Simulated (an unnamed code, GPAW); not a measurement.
# A 8-layer slab of Pt(111): simulated STM images

Aim: Tersoff-Hamann images of a 8-layer slab of Pt(111) at several biases.

Calculated with GPAW 26.7.0 and the unnamed code; unnamed-code plane waves; slab in vacuum with a dipole correction, relaxation, in the first sound run; inputs show where later runs differ.

### 1. The structure

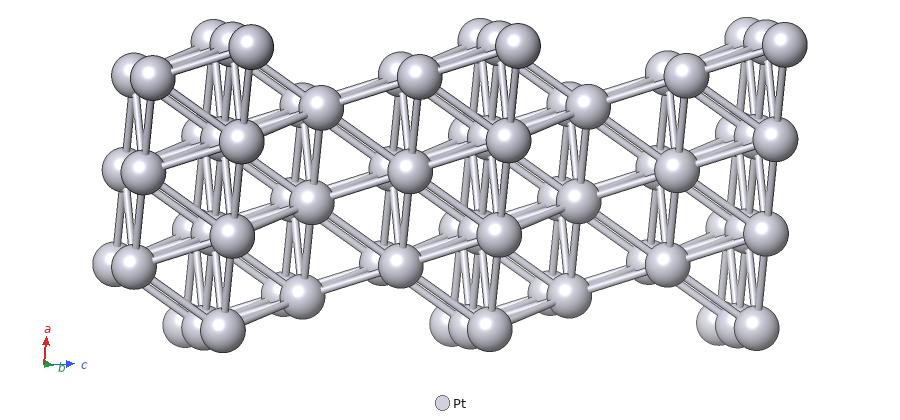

The cell as given, from the side, with the c axis across the page (platinum light grey). 3×2×1 cells are drawn. Some periodic images of atoms are drawn too.

The cell holds 8 atoms: 8 Pt. Its edges and angles: a = 2.772 Å, b = 2.772 Å, c = 31.842 Å, α = 90.0°, β = 90.0°, γ = 60.0°. Vacuum lies along c.

### 2. Relaxing the atoms

Forces are removed first; all later runs use this geometry. The lowest 4 atoms are held at bulk positions and keep their forces.

Contents of input.yaml:

```yaml
crystal:
  lattice:
    - [2.7718585823, 0.0, 0.0]
    - [1.3859292911, 2.4004999479, 0.0]
    - [0.0, 0.0, 31.8424913866]
  atoms:
    - { symbol: Pt, position: [0.6666666667, 0.6666666667, 0.2512366229] }
    - { symbol: Pt, position: [0.0, 0.0, 0.3223118735] }
    - { symbol: Pt, position: [0.3333333333, 0.3333333333, 0.3933871241] }
    - { symbol: Pt, position: [0.6666666667, 0.6666666667, 0.4644623747] }
    - { symbol: Pt, position: [0.0, 0.0, 0.5355376253] }
    - { symbol: Pt, position: [0.3333333333, 0.3333333333, 0.6066128759] }
    - { symbol: Pt, position: [0.6666666667, 0.6666666667, 0.6776881265] }
    - { symbol: Pt, position: [0.0, 0.0, 0.7487633771] }
kpoints:
  mp_grid: { grid: [13, 13, 1] }
hamiltonian:
  xc: pbe
scf:
  occupations: { method: fermi_dirac, width: 0.1 }
efield:
  axis: 3
  dipole_correction: true
  ramp_width: 0.05
relax:
  f_tol: 0.02
  max_steps: 60
  constraints: [{ sites: [0, 1, 2, 3] }]
output:
  write_potential: true
  write_density: true
  volumetric_format: npy
```

On the command line:

```
$ dft run input.yaml --threads 4 --pin off --max-ram 8192MiB --backend cpu --events-out ev --progress --plain --runs-dir out
```

Numbers of over 12 decimals in the logs are rounded to 6 here.

What it wrote:

```text
Engine: dft, x86_64-unknown-linux-gnu
Pseudopotentials: kind: paw
Pseudopotential: Pt, paw, valence charge 18, recommended cutoff 420 eV (normal), Pt.paw
Functional definition: PBE
  parameter kappa = 0.804
  parameter beta = 0.066725
  exchange = pbe_x(kappa = kappa, mu = beta*pi^2/3)
  correlation = pbe_c(beta = beta)
Crystal: 8 atoms, lattice volume = 211.875 Å³
Basis set: ecut = 420 eV, 4151 PW (Γ), exchange–correlation on 40×40×432 points (8 copies of the dense FFT grid, shifted against one another)
Bands: 87, of which v1, the nominal top of the filled ones, is band 72 counted from 1 (71 counted from 0)
Symmetry: 6 space group operations
k-points: 21 of 169 (time reversal used)
Non-local potential: Pt, projectors of the file, l = 0: 3, l = 1: 2, l = 2: 2, l = 3: 1
PAW form: soft (Blöchl's): semilocal exchange-correlation on the pseudo side does not see the compensation charge
PAW one-centre angular grid: Pt, 590 points (default); XC on 64 Gauss nodes
Initial density: superposition of atomic densities (neutral atoms: chi_scale 0, normalization atom), corrected by the library's trained network
Initial wavefunctions: pseudopotential atomic-orbital guess
Functional: x = pbe(κ = 0.804, μ = 0.219515), c = pbe(β = 0.066725)
SCF iter   1: F=—  HF=-100183.108432 eV  |F-HF|=—  |Δ(HF+E_count)|=         —  Δρ=1.65e-2  dr2=1.47e1  ethr=1.77e-3  p=0.000 e·Å  D=2.97e-13 V/Å  ΔV_dip=-0.00 eV  dr2_dipole=1.05e-6  V_vac-E_F(+/−)=5.09/5.09 eV  ⟨swp⟩=7.5  Hψ=7677  notcnv=0  defer=36
efield: sawtooth ramp at fractional position 0.9750 (placed from the atoms, in the widest stretch of the axis that holds none; the zero of the levels goes with the place), width 0.0500; the density the first Hamiltonian is built on has a dipole p = 0.000 e·Å; the dipole correction subtracts the counter field D = 2.97e-13 V/Å, which shifts the + side's vacuum level by -0.00 eV against the − side's; the planar-averaged density in the ramp window peaks in size at 1.5e-5 e/Å³
preconditioner: auto → LDOS  [metal: Δε(μ)=0.003 eV  Ē_g=8.005 eV  σ=0.100 eV  W_gap=0.01  n_scr=24 (ndim 8)  ℏωp=22.8 eV  f_vac=0.400  D(μ)=14.69/eV (n_scr^D=184)  β→1.0]
SCF iter   2: F=—  HF=-100183.021576 eV  |F-HF|=—  |Δ(HF+E_count)|=   8.69e-2  Δρ=3.29e-3  dr2=3.57e-1  ethr=1.77e-3  p=0.000 e·Å  D=2.48e-5 V/Å  ΔV_dip=-0.00 eV  dr2_dipole=3.01e-6  V_vac-E_F(+/−)=5.62/5.62 eV  ⟨swp⟩=2.0  Hψ=2200  notcnv=0  defer=45
SCF iter   3: F=—  HF=-100183.026271 eV  |F-HF|=—  |Δ(HF+E_count)|=   4.69e-3  Δρ=2.09e-3  dr2=2.43e-2  ethr=2.48e-4  p=-0.000 e·Å  D=-2.44e-5 V/Å  ΔV_dip=0.00 eV  dr2_dipole=1.86e-6  V_vac-E_F(+/−)=5.58/5.58 eV  ⟨swp⟩=2.0  Hψ=1834  notcnv=0  defer=49
SCF iter   4: F=—  HF=-100183.022005 eV  |F-HF|=—  |Δ(HF+E_count)|=   4.27e-3  Δρ=2.85e-4  dr2=9.92e-4  ethr=1.69e-5  p=-0.000 e·Å  D=-5.22e-7 V/Å  ΔV_dip=0.00 eV  dr2_dipole=8.74e-8  V_vac-E_F(+/−)=5.64/5.64 eV  ⟨swp⟩=2.0  Hψ=2646  notcnv=0  defer=49
SCF iter   5: F=—  HF=-100183.022653 eV  |F-HF|=—  |Δ(HF+E_count)|=   6.48e-4  Δρ=1.75e-4  dr2=1.42e-4  ethr=6.89e-7  p=0.000 e·Å  D=3.91e-7 V/Å  ΔV_dip=-0.00 eV  dr2_dipole=9.28e-8  V_vac-E_F(+/−)=5.64/5.64 eV  ⟨swp⟩=2.3  Hψ=2934  notcnv=0  defer=48
SCF iter   6: F=—  HF=-100183.022645 eV  |F-HF|=—  |Δ(HF+E_count)|=   8.45e-6  Δρ=7.39e-5  dr2=6.53e-5  ethr=9.86e-8  p=0.000 e·Å  D=7.43e-7 V/Å  ΔV_dip=-0.00 eV  dr2_dipole=5.23e-9  V_vac-E_F(+/−)=5.64/5.64 eV  ⟨swp⟩=2.1  Hψ=2744  notcnv=0  defer=48
SCF iter   7: F=—  HF=-100183.022644 eV  |F-HF|=—  |Δ(HF+E_count)|=   1.10e-6  Δρ=4.08e-5  dr2=1.03e-5  ethr=4.53e-8  p=-0.000 e·Å  D=-9.31e-7 V/Å  ΔV_dip=0.00 eV  dr2_dipole=5.48e-11  V_vac-E_F(+/−)=5.64/5.64 eV  ⟨swp⟩=2.0  Hψ=2415  notcnv=0  defer=48
SCF iter   8: F=-100183.022643 eV  HF=-100183.022642 eV  |F-HF|=1.45e-6  |Δ(HF+E_count)|=   2.08e-6  Δρ=1.52e-5  dr2=6.20e-7  ethr=6.94e-9  p=0.000 e·Å  D=6.16e-8 V/Å  ΔV_dip=-0.00 eV  dr2_dipole=3.98e-10  V_vac-E_F(+/−)=5.65/5.65 eV  ⟨swp⟩=12.2  Hψ=15585  notcnv=0
SCF 1 converged in 8 iterations: F = -100183.022643 eV  dr2 = 6.20e-7
  greatest PAW one-centre occupation: 1.000 electrons in one spin orbital (limit 2), on the Pt atom at site 5 (counted from 0), in its partial waves of l = 0
relax step   1: F+E_penalty+E_count = -100183.02264316 eV  Δ(F+E_penalty+E_count) = +0.000e0 eV  max|allowed force component| = 5.641e-1 eV/Å  Δτ_max = 0.0000 Å  (8 SCF iters, dr2 threshold 1.00e-5 eV, accepted)
Initial density: handed on by an earlier stage of this run
Initial wavefunctions: those handed on with the density
iter 1 solved again at ethr=8.54e-4 eV; its pass at ethr=3.10e-3 eV (dr2=1.23e0 eV) is discarded
SCF iter   1: F=—  HF=-100183.107899 eV  |F-HF|=—  |Δ(HF+E_count)|=         —  Δρ=1.12e-2  dr2=1.32e0  ethr=8.54e-4  p=-0.000 e·Å  D=-5.81e-8 V/Å  ΔV_dip=0.00 eV  dr2_dipole=9.77e-1  V_vac-E_F(+/−)=5.66/5.66 eV  ⟨swp⟩=1.1  Hψ=6674  notcnv=0  defer=70
efield: sawtooth ramp at fractional position 0.9750 (handed on by an earlier solve), width 0.0500; the density the first Hamiltonian is built on has a dipole p = -0.000 e·Å; the dipole correction subtracts the counter field D = -5.81e-8 V/Å, which shifts the + side's vacuum level by +0.00 eV against the − side's; the planar-averaged density in the ramp window peaks in size at 3.9e-6 e/Å³
eigensolver tolerance schedule calibrated: the retry pair's looser diagonalisation under-reported the residual by θ = 0.06 (0.12/decade); ethr = c·dr2/N_el runs at the constant in force after the calibration composes with the one it found (an armed cap, an earlier calibration), c = 7.5e-2
preconditioner: auto → LDOS  [metal: Δε(μ)=0.006 eV  Ē_g=8.008 eV  σ=0.100 eV  W_gap=0.01  n_scr=24 (ndim 8)  ℏωp=22.8 eV  f_vac=0.395  D(μ)=14.87/eV (n_scr^D=186)  β→1.0]
SCF iter   2: F=—  HF=-100183.093049 eV  |F-HF|=—  |Δ(HF+E_count)|=   1.48e-2  Δρ=5.27e-3  dr2=1.49e-1  ethr=6.85e-4  p=0.003 e·Å  D=2.58e-3 V/Å  ΔV_dip=-0.08 eV  dr2_dipole=9.92e-4  V_vac-E_F(+/−)=5.57/5.65 eV  ⟨swp⟩=2.0  Hψ=2916  notcnv=0  defer=70
SCF iter   3: F=—  HF=-100183.073188 eV  |F-HF|=—  |Δ(HF+E_count)|=   1.99e-2  Δρ=2.38e-3  dr2=3.78e-2  ethr=7.77e-5  p=-0.004 e·Å  D=-3.70e-3 V/Å  ΔV_dip=0.12 eV  dr2_dipole=3.39e-3  V_vac-E_F(+/−)=5.77/5.65 eV  ⟨swp⟩=3.0  Hψ=3296  notcnv=0  defer=70
SCF iter   4: F=—  HF=-100183.067561 eV  |F-HF|=—  |Δ(HF+E_count)|=   5.63e-3  Δρ=6.51e-4  dr2=9.03e-4  ethr=1.97e-5  p=-0.002 e·Å  D=-1.82e-3 V/Å  ΔV_dip=0.06 eV  dr2_dipole=5.85e-5  V_vac-E_F(+/−)=5.71/5.65 eV  ⟨swp⟩=2.5  Hψ=2865  notcnv=0  defer=70
[...]
SCF iter   5: F=—  HF=-100183.082235 eV  |F-HF|=—  |Δ(HF+E_count)|=   2.46e-5  Δρ=8.43e-5  dr2=6.24e-5  ethr=3.38e-7  p=-0.002 e·Å  D=-1.60e-3 V/Å  ΔV_dip=0.05 eV  dr2_dipole=1.00e-5  V_vac-E_F(+/−)=5.70/5.65 eV  ⟨swp⟩=2.1  Hψ=2462  notcnv=0  defer=76
SCF iter   6: F=—  HF=-100183.082236 eV  |F-HF|=—  |Δ(HF+E_count)|=   1.17e-6  Δρ=3.91e-5  dr2=1.59e-5  ethr=4.34e-8  p=-0.002 e·Å  D=-1.60e-3 V/Å  ΔV_dip=0.05 eV  dr2_dipole=5.70e-7  V_vac-E_F(+/−)=5.70/5.65 eV  ⟨swp⟩=2.0  Hψ=2548  notcnv=0  defer=76
SCF iter   7: F=-100183.082233 eV  HF=-100183.082235 eV  |F-HF|=1.70e-6  |Δ(HF+E_count)|=   1.01e-6  Δρ=1.95e-5  dr2=2.03e-6  ethr=4.88e-9  p=-0.002 e·Å  D=-1.62e-3 V/Å  ΔV_dip=0.05 eV  dr2_dipole=7.74e-11  V_vac-E_F(+/−)=5.70/5.65 eV  ⟨swp⟩=12.5  Hψ=15616  notcnv=0
SCF 3 converged in 7 iterations: F = -100183.082233 eV  dr2 = 2.03e-6
relax step   3: F+E_penalty+E_count = -100183.08223331 eV  Δ(F+E_penalty+E_count) = -1.450e-2 eV  max|allowed force component| = 2.277e-2 eV/Å  Δτ_max = 0.0947 Å  (7 SCF iters, dr2 threshold 7.02e-6 eV, accepted)
SCF iter   1: F=—  HF=-100183.082513 eV  |F-HF|=—  |Δ(HF+E_count)|=         —  Δρ=1.26e-3  dr2=6.35e-3  ethr=2.43e-5  p=-0.002 e·Å  D=-1.62e-3 V/Å  ΔV_dip=0.05 eV  dr2_dipole=3.39e-3  V_vac-E_F(+/−)=5.70/5.65 eV  ⟨swp⟩=3.0  Hψ=3526  notcnv=0  defer=76
efield: sawtooth ramp at fractional position 0.9750 (handed on by an earlier solve), width 0.0500; the density the first Hamiltonian is built on has a dipole p = -0.002 e·Å; the dipole correction subtracts the counter field D = -1.62e-3 V/Å, which shifts the + side's vacuum level by +0.05 eV against the − side's; the planar-averaged density in the ramp window peaks in size at 2.5e-6 e/Å³
preconditioner: auto → LDOS  [metal: Δε(μ)=0.004 eV  Ē_g=7.983 eV  σ=0.100 eV  W_gap=0.01  n_scr=24 (ndim 8)  ℏωp=22.8 eV  f_vac=0.392  D(μ)=15.11/eV (n_scr^D=186)  β→1.0]
SCF iter   2: F=—  HF=-100183.082300 eV  |F-HF|=—  |Δ(HF+E_count)|=   2.13e-4  Δρ=5.49e-4  dr2=1.35e-3  ethr=4.41e-6  p=-0.001 e·Å  D=-1.15e-3 V/Å  ΔV_dip=0.04 eV  dr2_dipole=2.14e-4  V_vac-E_F(+/−)=5.68/5.65 eV  ⟨swp⟩=2.0  Hψ=3078  notcnv=0  defer=76
SCF iter   3: F=—  HF=-100183.082071 eV  |F-HF|=—  |Δ(HF+E_count)|=   2.29e-4  Δρ=2.23e-4  dr2=2.29e-4  ethr=9.40e-7  p=-0.002 e·Å  D=-1.88e-3 V/Å  ΔV_dip=0.06 eV  dr2_dipole=4.72e-6  V_vac-E_F(+/−)=5.71/5.65 eV  ⟨swp⟩=2.9  Hψ=2968  notcnv=0  defer=76
SCF iter   4: F=—  HF=-100183.082034 eV  |F-HF|=—  |Δ(HF+E_count)|=   3.70e-5  Δρ=5.05e-5  dr2=1.72e-5  ethr=1.59e-7  p=-0.002 e·Å  D=-1.65e-3 V/Å  ΔV_dip=0.05 eV  dr2_dipole=2.62e-6  V_vac-E_F(+/−)=5.70/5.65 eV  ⟨swp⟩=2.8  Hψ=2875  notcnv=0  defer=76
SCF iter   5: F=—  HF=-100183.082489 eV  |F-HF|=—  |Δ(HF+E_count)|=   4.55e-4  Δρ=1.95e-5  dr2=4.17e-6  ethr=1.20e-8  p=-0.002 e·Å  D=-1.65e-3 V/Å  ΔV_dip=0.05 eV  dr2_dipole=2.90e-7  V_vac-E_F(+/−)=5.70/5.65 eV  ⟨swp⟩=2.0  Hψ=2629  notcnv=0  defer=76
SCF iter   6: F=—  HF=-100183.082489 eV  |F-HF|=—  |Δ(HF+E_count)|=   1.42e-7  Δρ=1.22e-5  dr2=1.45e-6  ethr=2.90e-9  p=-0.002 e·Å  D=-1.65e-3 V/Å  ΔV_dip=0.05 eV  dr2_dipole=9.31e-9  V_vac-E_F(+/−)=5.70/5.65 eV  ⟨swp⟩=1.9  Hψ=2180  notcnv=0  defer=76
SCF iter   7: F=—  HF=-100183.082489 eV  |F-HF|=—  |Δ(HF+E_count)|=  3.78e-10  Δρ=4.04e-6  dr2=1.68e-7  ethr=1.01e-9  p=-0.002 e·Å  D=-1.65e-3 V/Å  ΔV_dip=0.05 eV  dr2_dipole=8.83e-9  V_vac-E_F(+/−)=5.70/5.65 eV  ⟨swp⟩=1.8  Hψ=2356  notcnv=0  defer=76
SCF iter   8: F=-100183.082490 eV  HF=-100183.082490 eV  |F-HF|=4.42e-9  |Δ(HF+E_count)|=   2.11e-8  Δρ=1.40e-6  dr2=7.67e-9  ethr=6.94e-11  p=-0.002 e·Å  D=-1.66e-3 V/Å  ΔV_dip=0.05 eV  dr2_dipole=1.75e-9  V_vac-E_F(+/−)=5.70/5.65 eV  ⟨swp⟩=10.2  Hψ=13034  notcnv=0
SCF 4 converged in 8 iterations: F = -100183.082490 eV  dr2 = 7.67e-9
relax step   4: F+E_penalty+E_count = -100183.08248952 eV  Δ(F+E_penalty+E_count) = -2.562e-4 eV  max|allowed force component| = 2.605e-3 eV/Å  Δτ_max = 0.0149 Å  (8 SCF iters, accepted)
NSCF: frozen V_eff on 21 k-points
the band table was solved once a step of the walk had ended and its energy, with any forces and stress, was formed, with the checks that follow a solve (9413 applications of the Hamiltonian). They found nothing against the state; the energy, forces and stress were not computed again (output.eigenvalues in the input reference)
WARN: The output density's exchange-correlation potential varies sharply where the density is thin. Do not read a vacuum level from v_tot or v_xc, or from such a field of the output density. On a cell that repeats whose density bears no net charge and no dipole along the vacuum's axis use v_es (v_loc + v_h of the components); under efield.dipole_correction with no amplitude use v_es + v_field, which holds any externa [...]
SCF converged after 8 iterations
Free energy (F): -100183.082490 eV
Harris-Foulkes:  -100183.082490 eV  (|F-HF|=4.42e-9)
Internal energy: -100182.606156 eV  (E = F + TS)
E sigma→0 (E₀):  -100182.844323 eV
Entropy (-TS):   -0.476334 eV (-59.542 meV/atom)
Fermi energy:    10.840992 eV
Dipole field:    D = -0.001710 V/Å  (p = -0.002002 e·Å, saw-weighted, corrected)
Work function:   Φ+ = 5.7001 eV   Φ− = 5.6457 eV
Levels:          The Fermi level and band energies are counted from a zero that moves with the ramp; work functions are not
--- Per-component energies (eV) ---
  E_band       = -2804.925921
  E_kinetic    = 5098.246316
  E_local      = -281777.403256  (includes V_loc(G=0)·N_el)
  E_nonlocal   = 1599.498171
  E_hartree    = 138501.309354
  E_xc         = -2092.344889
  E_vxc        = -2420.036819  (∫ρ·V_xc dr)
  E_paw        = -75631.999422  (= ΣΔE_a)
  E_vpaw       = -2307.875538  (= ΣTr[D̂ρ^β])
  E_aug_tail   = 0.001624  (compensation charges beyond the density's cutoff)
  E_efield     = 0.000002  (sawtooth field / dipole correction)
  E_vefield    = 0.020193  (∫n·V_field dr)
  E_ewald      = 114120.085943
  E_smearing   = -0.476334  (= −TS)
  E_closure    = 0.000000  (closes the sum)
  Σ components = -100183.082490   (vs F -100183.082490, Δ=0.00e0)
--- Forces (eV/Å), atoms counted from 1 ---
  atom   1  Pt    -0.00000000    -0.00000000    -0.56265731
  atom   2  Pt     0.00000000    -0.00000000     0.19678152
  atom   3  Pt    -0.00000000     0.00000000    -0.02111316
  atom   4  Pt     0.00000000    -0.00000000     0.38336619
  atom   5  Pt     0.00000000    -0.00000000     0.00260498
  atom   6  Pt     0.00000000     0.00000000    -0.00177763
  atom   7  Pt    -0.00000000    -0.00000000     0.00102850
  atom   8  Pt    -0.00000000     0.00000000     0.00179679
  max |Σ_I F_I| component: 2.99e-5 eV/Å
--- Band table (eV; the first three rows and the last of 21) ---
  k-point 0: bands = [... 68 lower, 9.3538, 9.5986, 9.5986, 9.9711, 9.9711, 10.3578, 10.3578, 10.6929, ... 11 higher]
  k-point 1: bands = [... 68 lower, 9.3941, 9.6146, 9.6419, 9.8355, 9.9772, 9.9882, 10.3632, 10.4296, ... 11 higher]
  k-point 2: bands = [... 68 lower, 9.2636, 9.3908, 9.6383, 9.6785, 9.9841, 10.2820, 10.3702, 10.7180, ... 11 higher]
  k-point 20: bands = [... 68 lower, 10.5857, 10.6170, 10.6828, 10.8344, 14.6078, 14.9926, 15.5791, 15.9243, ... 11 higher]
--- Relaxed structure (4 steps of the walk, 4 accepted, 0 SCFs on fresh bases) ---
  F+E_penalty+E_count = -100183.08248952 eV   max|allowed force component| = 2.605e-3 eV/Å
  atoms:
    - { symbol: Pt, position: [0.666667, 0.666667, 0.2512366229] }
    - { symbol: Pt, position: [0.0, 0.0, 0.3223118735] }
    - { symbol: Pt, position: [0.333333, 0.333333, 0.393387] }
    - { symbol: Pt, position: [0.666667, 0.666667, 0.4644623747] }
    - { symbol: Pt, position: [1.0412461632814415e-18, -5.2062308164071845e-19, 0.537659] }
    - { symbol: Pt, position: [0.333333, 0.333333, 0.610654] }
    - { symbol: Pt, position: [0.666667, 0.666667, 0.683569] }
    - { symbol: Pt, position: [4.2022147530534726e-18, -2.101107376526738e-18, 0.757324] }
```

Wall time 32 s (4 threads of Intel Xeon Platinum 8259CL at 2.50GHz (Skylake/Cascade Lake), shared host); peak memory 0.88 GiB; 2.1 min of CPU time.

Relaxation path:

```tsv
step	energy less that of the first step (eV)	largest force component (eV/Å)
1	0.0000	0.5641
2	-0.0451	0.3352
3	-0.0596	0.0228
4	-0.0598	0.0026
```

Forces are held to the 6 operations that the run works with; a distortion that breaks them can't arise in this run.

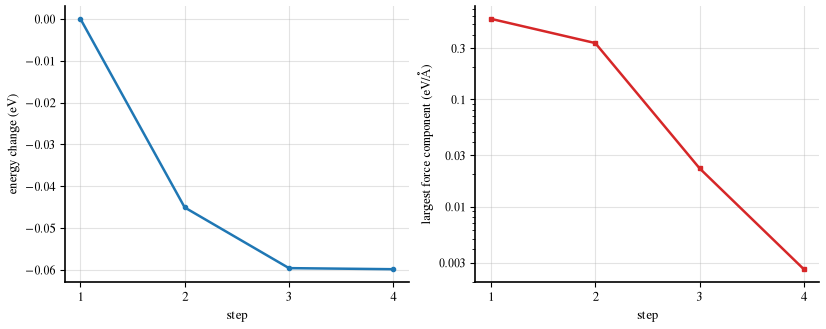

Energy and largest force along the relaxation.

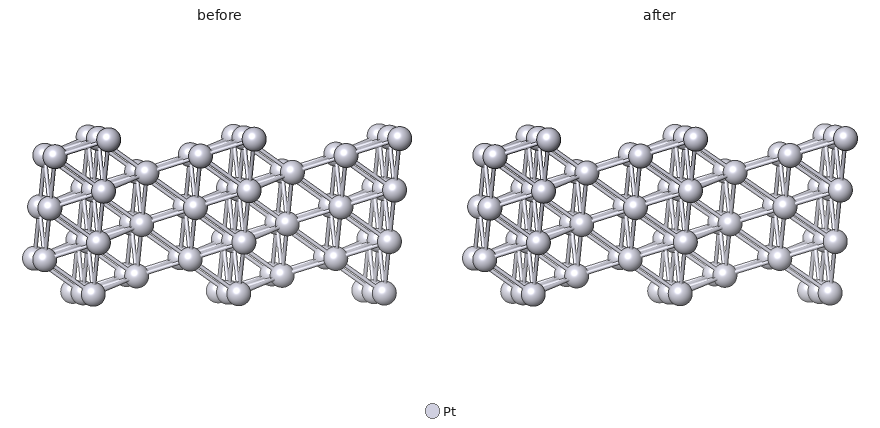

Before and after, at one scale.

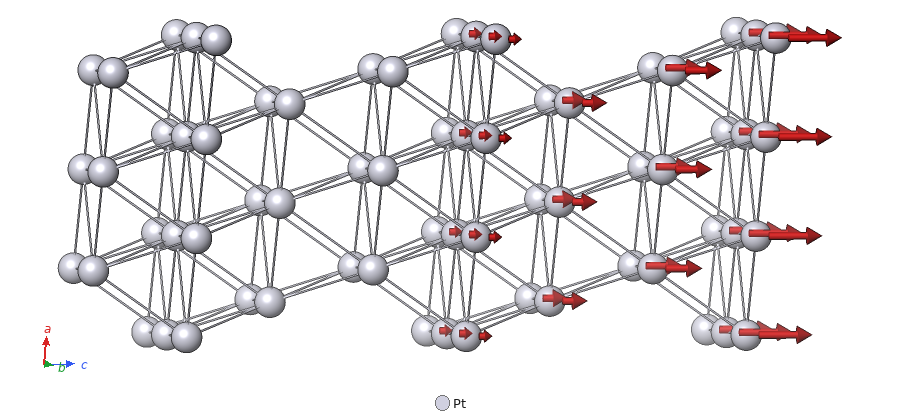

Displacements in the relaxation, exaggerated; the longest in the cell stands for 0.27 Å. 3×2×1 cells are drawn. Some periodic images of atoms are drawn too.

The atoms that moved most (Å):

```tsv
atom	dx	dy	dz	length
Pt8	0.000	0.000	0.273	0.273
Pt7	0.000	0.000	0.187	0.187
Pt6	0.000	0.000	0.129	0.129
Pt5	0.000	0.000	0.068	0.068
```

Final coordinates:

```cif
data_structure
_symmetry_space_group_name_H-M 'P 1'
_symmetry_Int_Tables_number 1
_cell_length_a 2.7719
_cell_length_b 2.7719
_cell_length_c 31.8425
_cell_angle_alpha 90.000
_cell_angle_beta 90.000
_cell_angle_gamma 60.000
_cell_volume 211.88
loop_
_atom_site_label
_atom_site_type_symbol
_atom_site_fract_x
_atom_site_fract_y
_atom_site_fract_z
_atom_site_occupancy
Pt1 Pt 0.66667 0.66667 0.25124 1
Pt2 Pt 0.00000 0.00000 0.32231 1
Pt3 Pt 0.33333 0.33333 0.39339 1
Pt4 Pt 0.66667 0.66667 0.46446 1
Pt5 Pt 0.00000 0.00000 0.53766 1
Pt6 Pt 0.33333 0.33333 0.61065 1
Pt7 Pt 0.66667 0.66667 0.68357 1
Pt8 Pt 0.00000 0.00000 0.75732 1
```

Numbers from this step:

```yaml
free_energy: -100183.0825 eV
smearing_term_ts: 0.4763 eV
symmetry_operations: 6
upper_work_function: 5.700 eV
lower_work_function: 5.646 eV
dipole_along_the_normal: -0.002002 e·Å
dipole_field: -0.001710 V/Å
vacuum_level_above: 16.54 eV
vacuum_level_below: 16.49 eV
```

[end of part 1 of 3]

[Logs are printed without paths, hosts, clocks, repeated set-up lines and the standing remarks that a program may print on its own settings, such as how far it seeks lower states.]

[Hosts, paths, dates, database ids (printed as entryN), source tags and the programs' standing remarks are cut or masked in the printed files.]
